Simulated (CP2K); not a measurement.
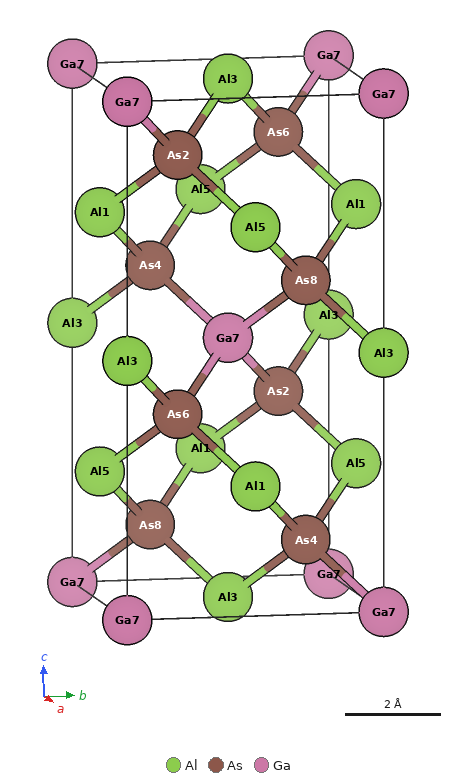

**Figure 1.** The input geometry (ball-and-stick view of the cell 2 times as large as that of the calculation, set on its symmetry axes, seen slightly off an axis; atoms are numbered from 1 in the order of the input). An atom can appear more than once, as a periodic image. Near neighbours in the periodic cell (some may lie outside the picture): Al has 4 As at 2.41 Å; As has 3 Al at 2.41 Å and 1 Ga at 2.41 Å; Ga has 4 As at 2.41 Å.

## Al3GaAs4: single-point calculation

- system: Al3GaAs4 (I-42m, 8 atoms in the cell)
- method: DFT, PBE, Gaussian and plane waves, basis SZV-MOLOPT-SR-GTH, GTH potentials (CP2K 2026.2)

The structure was built on a prototype by a generator; it need not be a known phase. The geometry comes from this level: r2SCAN (a point of a series of volumes). It belongs to a series of runs on one base structure; here: volume -6%.

The input
```
&GLOBAL
 PROJECT run
 RUN_TYPE ENERGY_FORCE
 PRINT_LEVEL LOW
&END GLOBAL
&FORCE_EVAL
 METHOD QS
 STRESS_TENSOR ANALYTICAL
 &DFT
  BASIS_SET_FILE_NAME BASIS_MOLOPT
  POTENTIAL_FILE_NAME GTH_POTENTIALS
  &QS
   EXTRAPOLATION USE_GUESS
  &END QS
  &MGRID
   CUTOFF 500
   REL_CUTOFF 50
  &END MGRID
  &XC
   &XC_FUNCTIONAL PBE
   &END XC_FUNCTIONAL
  &END XC
  &KPOINTS
   SCHEME MONKHORST-PACK 5 5 5
   SYMMETRY F
   FULL_GRID F
  &END KPOINTS
  &SCF
   ADDED_MOS 14
   EPS_SCF 1e-6
   MAX_SCF 80
   &DIAGONALIZATION
   &END DIAGONALIZATION
   &MIXING
    METHOD BROYDEN_MIXING
    ALPHA 0.3
   &END MIXING
   &SMEAR
    METHOD FERMI_DIRAC
    ELECTRONIC_TEMPERATURE [K] 232
   &END SMEAR
   &PRINT
    &ITERATION_INFO
    &END ITERATION_INFO
   &END PRINT
  &END SCF
 &END DFT
 &SUBSYS
  &CELL
   A 6.80977720 0.00000000 0.00000000
   B 2.26996505 6.42030561 0.00000000
   C -4.53987113 -3.21015281 3.93160967
  &END CELL
  &COORD
   SCALED
   Al 0.75000000 0.25000000 0.50000000
   As 0.12494239 0.62465379 0.00000000
   Al 0.50000000 0.50000000 0.00000000
   As 0.87505761 0.87505761 0.49971140
   Al 0.25000000 0.75000000 0.50000000
   As 0.62465379 0.12494239 0.00000000
   Ga 0.00000000 0.00000000 0.00000000
   As 0.37534621 0.37534621 0.50028860
  &END COORD
  &KIND Al
   BASIS_SET SZV-MOLOPT-SR-GTH
   POTENTIAL GTH-PBE
  &END KIND
  &KIND As
   BASIS_SET SZV-MOLOPT-SR-GTH
   POTENTIAL GTH-PBE
  &END KIND
  &KIND Ga
   BASIS_SET SZV-MOLOPT-SR-GTH
   POTENTIAL GTH-PBE
  &END KIND
 &END SUBSYS
 &PRINT
  &STRESS_TENSOR
  &END STRESS_TENSOR
  &FORCES
  &END FORCES
 &END PRINT
&END FORCE_EVAL
```

Launched with:
```bash
cp2k.psmp -i run.inp
```

What the program printed
```
hx8ecb

 CP2K| version string:                                       CP2K version 2026.2
 CP2K|            -lib tblite libvori libbqb
 CP2K| Input file name                                                   run.inp

 GLOBAL| Force Environment number                                              1
 GLOBAL| Cholesky decomposition library                                ScaLAPACK
 GLOBAL| Direct generalized diagonalization requested                          F
 GLOBAL| Matrix multiplication library                                 ScaLAPACK

 GENERATE|  Preliminary Number of Bonds generated:                             0
 GENERATE|  Achieved consistency in connectivity generation.

 *******************************************************************************
 *******************************************************************************
 **                                                                           **
 **     #####                         ##              ##                      **
 **    ##   ##            ##          ##              ##                      **
 **   ##     ##                       ##            ######                    **
 **   ##     ##  ##   ##  ##   #####  ##  ##   ####   ##    #####    #####    **
 **   ##     ##  ##   ##  ##  ##      ## ##   ##      ##   ##   ##  ##   ##   **
 **   ##  ## ##  ##   ##  ##  ##      ####     ###    ##   ######   ######    **
 **    ##  ###   ##   ##  ##  ##      ## ##      ##   ##   ##       ##        **
 **     #######   #####   ##   #####  ##  ##  ####    ##    #####   ##        **
 **           ##                                                    ##        **
 **                                                                           **
 **                                                ... make the atoms dance   **
 **                                                                           **
 **                      J. Chem. Phys. 152, 194103 (2020)                    **
 **                                                                           **
 *******************************************************************************

 TOTAL NUMBERS AND MAXIMUM NUMBERS

  Total number of            - Atomic kinds:                                   3
                             - Atoms:                                          8
                             - Shell sets:                                     8
                             - Shells:                                        17
                             - Primitive Cartesian functions:                 34
                             - Cartesian basis functions:                     38
                             - Spherical basis functions:                     37

  Maximum angular momentum of- Orbital basis functions:                        2
                             - Local part of the GTH pseudopotential:          0
                             - Non-local part of the GTH pseudopotential:      4

 SCF PARAMETERS         Density guess:                                    ATOMIC
                        --------------------------------------------------------
                        max_scf:                                              80
                        max_scf_history:                                       0
                        max_diis:                                              4
                        --------------------------------------------------------
                        eps_scf:                                        1.00E-06
                        eps_scf_history:                                0.00E+00
                        eps_diis:                                       1.00E-01
                        eps_eigval:                                     1.00E-05
                        --------------------------------------------------------
                        level_shift [a.u.]:                             0.000000
                        added MOs                                        14    0
                        --------------------------------------------------------
                        Mixing method:                            BROYDEN_MIXING
                                                charge density mixing in g-space
                        --------------------------------------------------------
                        Smear method:                                FERMI_DIRAC
                        Electronic temperature [K]:                        232.0
                        Electronic temperature [a.u.]:                  7.35E-04
                        Accuracy threshold:                             1.00E-10
                        --------------------------------------------------------
                        No outer SCF

 Extrapolation method: initial_guess

 Number of electrons:                                                         42
 Number of occupied orbitals:                                                 21
 Number of molecular orbitals:                                                35

 Number of orbital functions:                                                 37
 Number of independent orbital functions:                                     37

 SCF WAVEFUNCTION OPTIMIZATION

  ------------------------------------------------------------------------------
     1 NoMix/Diag. 0.30E+00    0.6     1.40514050      -106.0449437548 -1.06E+02
     2 Broy./Diag. 0.30E+00    0.8     0.05788173      -106.2462843563 -2.01E-01
     3 Broy./Diag. 0.30E+00    0.8     0.07137523      -106.1593511658  8.69E-02
     4 Broy./Diag. 0.30E+00    0.8     0.00732087      -106.1151246941  4.42E-02
     5 Broy./Diag. 0.30E+00    0.9     0.00067656      -106.0557606460  5.94E-02
     6 Broy./Diag. 0.30E+00    0.9     0.00082800      -106.0466250424  9.14E-03
     7 Broy./Diag. 0.30E+00    0.9     0.00016918      -106.0436860324  2.94E-03
     8 Broy./Diag. 0.30E+00    0.9     0.00012017      -106.0427718246  9.14E-04
     9 Broy./Diag. 0.30E+00    0.9     0.00001443      -106.0427068583  6.50E-05
    10 Broy./Diag. 0.30E+00    0.9     0.00000294      -106.0427502480 -4.34E-05
    11 Broy./Diag. 0.30E+00    0.9     0.00000104      -106.0427824897 -3.22E-05
    12 Broy./Diag. 0.30E+00    0.9     0.00000055      -106.0427765976  5.89E-06

  *** SCF run converged in    12 steps ***

  Electronic density on regular grids:        -41.9999999133        0.0000000867
  Core density on regular grids:               41.9999999921       -0.0000000079
  Total charge density on r-space grids:        0.0000000788
  Total charge density g-space grids:           0.0000000788

  Overlap energy of the core charge distribution:               0.00000001201784
  Self energy of the core charge distribution:               -168.46860390364009
  Core Hamiltonian energy:                                     45.95073573461387
  Hartree energy:                                              35.64955241616035
  Exchange-correlation energy:                                -19.17446085670926
  Electronic entropic energy:                                  -0.00000000000000
  Fermi energy:                                                 0.24110181982923

  Total energy:                                              -106.04277659755729
  Total energy (extrapolated to T->0):                       -106.04277659755729

 ENERGY| Total FORCE_EVAL ( QS ) energy [hartree]           -106.042768176790844

 FORCES| Atomic forces [hartree/bohr]
 FORCES|   Atom     x               y               z               |f|
 FORCES|      1 -2.40660560E-07  1.88989588E-06  1.52650054E-07   1.91126293E-06
 FORCES|      2  2.77670740E-04  2.89807159E-04 -2.65222554E-06   4.01367990E-04
 FORCES|      3  4.44702068E-07  2.69277343E-07  6.40201646E-07   8.24698954E-07
 FORCES|      4 -3.23433239E-04 -2.28809150E-04  6.61652738E-05   4.01672169E-04
 FORCES|      5  1.56526455E-06 -8.06558131E-07 -1.10483541E-07   1.76431169E-06
 FORCES|      6  3.65664691E-04  1.65126004E-04 -2.76608464E-06   4.01229254E-04
 FORCES|      7  4.20585666E-06  3.04316533E-06 -4.24595830E-05   4.27757674E-05
 FORCES|      8 -3.18366150E-04 -2.25208730E-04 -7.85075167E-05   3.97793172E-04
 FORCES| Sum     7.51120353E-06  5.31106246E-06 -5.95377679E-05
 FORCES| Total atomic force                                       6.02442642E-05

 STRESS| Analytical stress tensor [bar]
 STRESS|                        x                   y                   z
 STRESS|      x        1.16622371609E+05   1.58015943434E+02  -2.01939619931E+02
 STRESS|      y        1.58015943434E+02   1.16513773464E+05  -1.43105192137E+02
 STRESS|      z       -2.01939619931E+02  -1.43105192137E+02   1.16327156079E+05
 STRESS| 1/3 Trace                                             1.16487767051E+05
 STRESS| Determinant                                           1.58065645852E+15

 STRESS| Eigenvectors and eigenvalues of the analytical stress tensor [bar]
 STRESS|                        1                   2                   3
 STRESS| Eigenvalues   1.16210413562E+05   1.16400990189E+05   1.16851897402E+05
 STRESS|      x           0.349532898250     -0.578982847155      0.736617686281
 STRESS|      y           0.244586377250      0.815333179718      0.524794540859
 STRESS|      z           0.904435877829      0.003266305547     -0.426597086421
```

Key numbers

- outcome: converged
- space group (tolerance 0.01 Å): I-42m (121)
- free energy: −2885.5707 eV
- pressure: 11.65 GPa
- largest force (length of the vector): 0.021 eV/Å
- hardware: 2 threads of Arm Neoverse V2, 24 GiB of memory available, shared host
- wall time: 12 s (CPU time 22 s)
- peak memory: 0.62 GiB

The cell is under a pressure of 11.6 GPa at this level, so it is not at its equilibrium volume.
